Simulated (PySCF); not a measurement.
## Electronic structure of C$_{4}$H$_{17}$NSi$_{3}$ (SMILES CC(C)([SiH3])CN[SiH2][SiH3]) in real space

```yaml
atoms:
  - { symbol: C, position_ang: [-0.9375, -1.4267, 0.8890] }
  - { symbol: C, position_ang: [-1.4402, -0.2716, 0.0241] }
  - { symbol: C, position_ang: [-2.6870, -0.7251, -0.7375] }
  - { symbol: Si, position_ang: [-1.8698, 1.2342, 1.1284] }
  - { symbol: C, position_ang: [-0.3572, 0.0887, -1.0062] }
  - { symbol: N, position_ang: [0.8689, 0.5348, -0.4005] }
  - { symbol: Si, position_ang: [2.4165, -0.1423, -0.6871] }
  - { symbol: Si, position_ang: [3.8210, 0.7385, 0.9012] }
  - { symbol: H, position_ang: [-0.7455, -2.3080, 0.2764] }
  - { symbol: H, position_ang: [-1.6736, -1.6917, 1.6456] }
  - { symbol: H, position_ang: [-0.0106, -1.1525, 1.3874] }
  - { symbol: H, position_ang: [-3.0789, 0.0773, -1.3601] }
  - { symbol: H, position_ang: [-3.4690, -1.0344, -0.0471] }
  - { symbol: H, position_ang: [-2.4510, -1.5703, -1.3846] }
  - { symbol: H, position_ang: [-2.1449, 2.3929, 0.2724] }
  - { symbol: H, position_ang: [-3.0668, 0.9086, 1.9066] }
  - { symbol: H, position_ang: [-0.7771, 1.5519, 2.0507] }
  - { symbol: H, position_ang: [-0.7508, 0.8542, -1.6909] }
  - { symbol: H, position_ang: [-0.1205, -0.7947, -1.6060] }
  - { symbol: H, position_ang: [0.7758, 1.4377, 0.0353] }
  - { symbol: H, position_ang: [2.2417, -1.6013, -0.5919] }
  - { symbol: H, position_ang: [2.8783, 0.0816, -2.0764] }
  - { symbol: H, position_ang: [3.6528, 0.1574, 2.2370] }
  - { symbol: H, position_ang: [5.2173, 0.4954, 0.5316] }
  - { symbol: H, position_ang: [3.6972, 2.1894, 1.0902] }
```

Geometry: GFN2-xTB.

These are results of PBE0/pcSseg-1, SCF density, gas phase, non-relativistic in PySCF, not measurements.

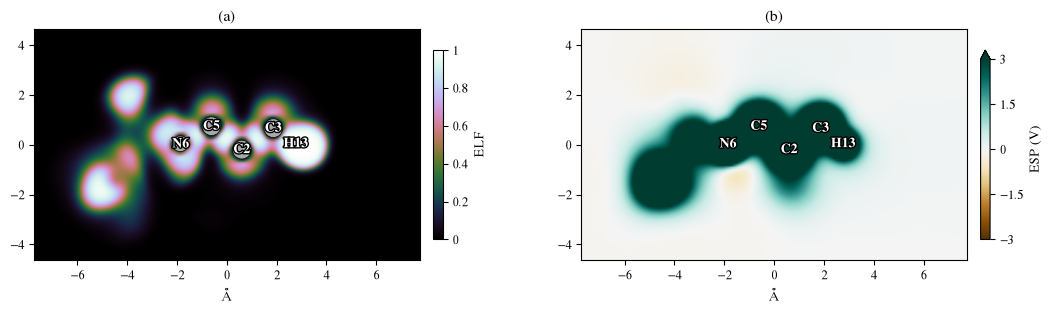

Figure 1. (a) electron localisation function; (b) molecular electrostatic potential on the plane of atoms C3, C2 and C5. Grey discs cover the atomic cores in the ELF map.

**Interpret the plot.**

- Atoms in the plane: C, N and H.
- C–N (1.44 Å): the ELF peaks at about 0.90 between the atoms: a shared electron pair.
- C–C (1.53 Å): the ELF peaks at about 0.95 between the atoms (a covalent bond).
- C–H (1.09 Å): the ELF climbs to about 1 towards the hydrogen, as it does in any bond to H; an ordinary covalent bond to hydrogen.
- In this plane, outside the dense part of the molecule, the potential is most negative (−0.6 V) near N6.

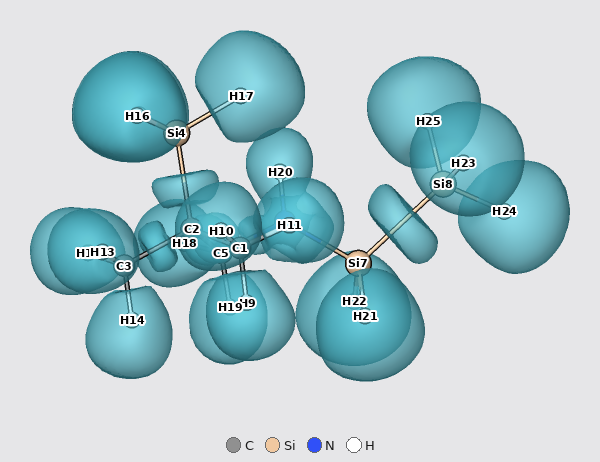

Figure 2. Isosurface of the electron localisation function at 0.75 (cyan), seen at a tilt. Core shells and regions of very low density are left out.

**What do the ELF domains correspond to?**

The surface consists of three regions between bonded C–C atoms (shared pairs), one region between bonded C–Si atoms (shared pairs), one region between bonded Si–Si atoms (shared pairs), 16 regions around hydrogen nuclei and one joined region spread over several atoms (H, N), in which their bonds and any lone pairs are merged.

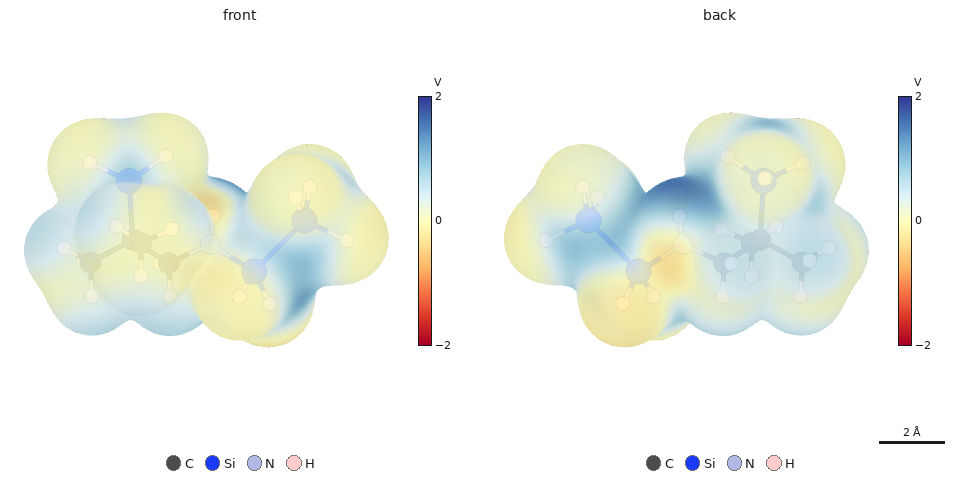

Figure 3. The molecular electrostatic potential painted on the density surface at 0.002 e/bohr³, seen from the front and from behind; the colour scale runs from red (negative) to blue (positive).

**Where is the surface potential most negative and most positive?**

The most negative region (about −0.3 V) lies over N6 and H11, the most positive (about +1.6 V) over H20.

**How polar is the molecule by this calculation?**

Its dipole moment is 0.91 D.

Run time: the PBE0/pcSseg-1 NMR shielding run behind this (25 atoms in its input) took 2 min on one thread of Arm Neoverse N1, with a peak memory of 1.1 GiB. The host was shared, so the time is rough.
